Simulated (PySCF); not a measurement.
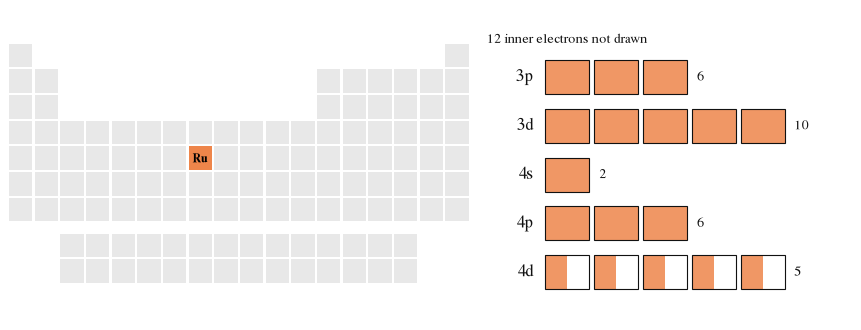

**Figure 1.** Left, the place of ruthenium in the periodic table; right, the outer shells of the nominal configuration: a box for each of the 2l + 1 orbitals, shaded by the share of the shell that is filled, with the electron count at the right.

# Atomic calculation, with input and output: Ru³⁺

- system: Ru³⁺, configuration 1s2 2s2 2p6 3s2 3p6 3d10 4s2 4p6 4d5, multiplicity 6.
- method: unrestricted r2SCAN, jorge-DZP-DKH, spin-free X2C-1e, Gaussian nucleus (PySCF)

**The input**
```python
from pyscf import gto, scf, dft, mp, cc
import basis_set_exchange as bse
mol = gto.M(atom="Ru 0 0 0", charge=3, spin=5, symmetry="D2h",
            basis=gto.basis.parse(bse.get_basis("jorge-DZP-DKH", elements=["Ru"], fmt="nwchem", header=False)),
            nucmod="G")
mf = dft.UKS(mol, xc="R2SCAN").sfx2c1e()
mf.irrep_nelec = {'Ag': (8, 6), 'B1g': (2, 1), 'B2g': (2, 1), 'B3g': (2, 1), 'B1u': (3, 3), 'B2u': (3, 3), 'B3u': (3, 3)}
mf.kernel()
```

The script is an equivalent of what the driver set up; the driver started from orbitals of its own, so the log can be shorter than this script's would be, and it computed the properties (radii, ⟨L²⟩, response) afterwards. It held the occupations shell by shell, which the script's counts by irreducible representation don't always enforce.

Launched within a batch (the task file carries these settings):
```bash
OMP_NUM_THREADS=1 python <driver script> TASK.json OUT
```

**The program's output (extracts)**
```
damping factor = 0
level_shift factor = 0
DIIS = <class 'pyscf.scf.diis.CDIIS'>
diis_start_cycle = 1
diis_space = 10
diis_damp = 0
SCF conv_tol = 1e-09
SCF conv_tol_grad = None
number electrons alpha = 23  beta = 18
XC functionals = R2SCAN
    J. W. Furness, A. D. Kaplan, J. Ning, J. P. Perdew, and J. Sun.,  J. Phys. Chem. Lett. 11, 8208-8215 (2020)
    J. W. Furness, A. D. Kaplan, J. Ning, J. P. Perdew, and J. Sun.,  J. Phys. Chem. Lett. 11, 9248-9248 (2020)
    J. W. Furness, A. D. Kaplan, J. Ning, J. P. Perdew, and J. Sun.,  J. Phys. Chem. Lett. 11, 8208-8215 (2020)
    J. W. Furness, A. D. Kaplan, J. Ning, J. P. Perdew, and J. Sun.,  J. Phys. Chem. Lett. 11, 9248-9248 (2020)
cycle= 1 E= -4526.56028097054  delta_E= -0.00517  |g|= 0.0121  |ddm|= 0.0703
cycle= 2 E= -4526.56031269554  delta_E= -3.17e-05  |g|= 0.0027  |ddm|= 0.0121
cycle= 3 E= -4526.5603139926  delta_E= -1.3e-06  |g|= 0.000217  |ddm|= 0.002
cycle= 4 E= -4526.56031399461  delta_E= -2.01e-09  |g|= 6.14e-06  |ddm|= 5.57e-05
cycle= 5 E= -4526.56031399462  delta_E= -1.18e-11  |g|= 5.37e-07  |ddm|= 6.17e-06
converged SCF energy = -4526.56031399462  <S^2> = 8.7516826  2S+1 = 6.0005608
```

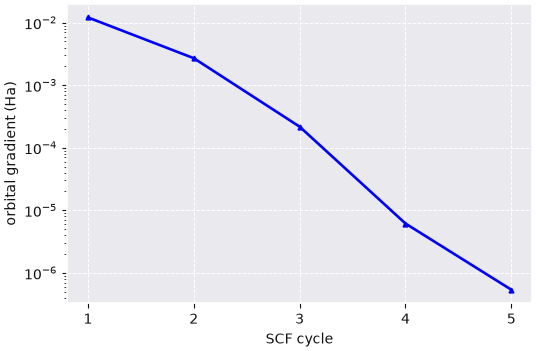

**Figure 2.** Convergence: orbital gradient against the SCF cycle. The residual falls at every step. It goes from 0.012 to 5.4×10⁻⁷ in 5 steps.

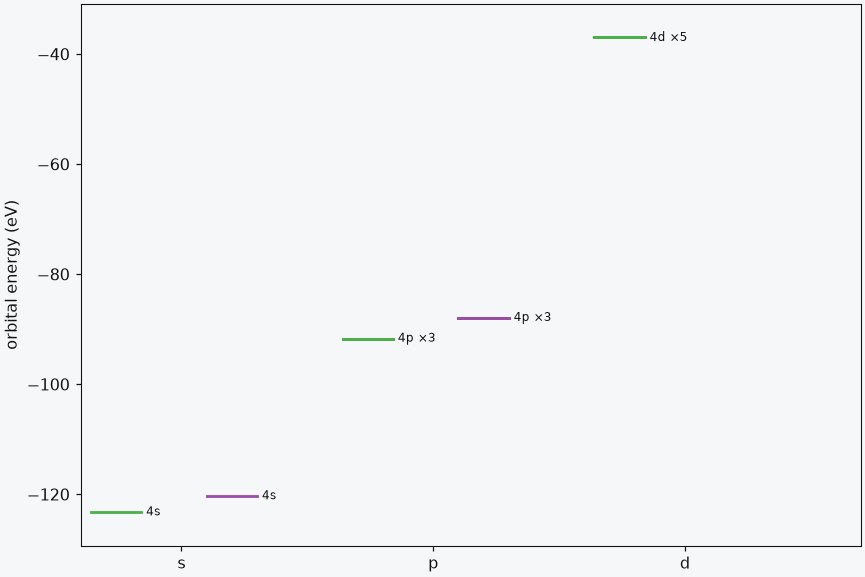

**Figure 3.** Orbital energies of the mean field, from the top down to −123.3 eV, by angular momentum, α spin at the left of each column and β at the right; ×n counts the orbitals under one label. The highest filled orbital is 4d α at −37.0 eV, the lowest empty one d β at −29.3 eV.

**Results in brief**

- outcome: converged
- total energy: −4526.5603 hartree
- ⟨S²⟩: 8.752
- SCF iterations: 5
- hardware: 1 thread of Intel Xeon, 163 GiB of memory available, shared host
- wall time: 1.1 s
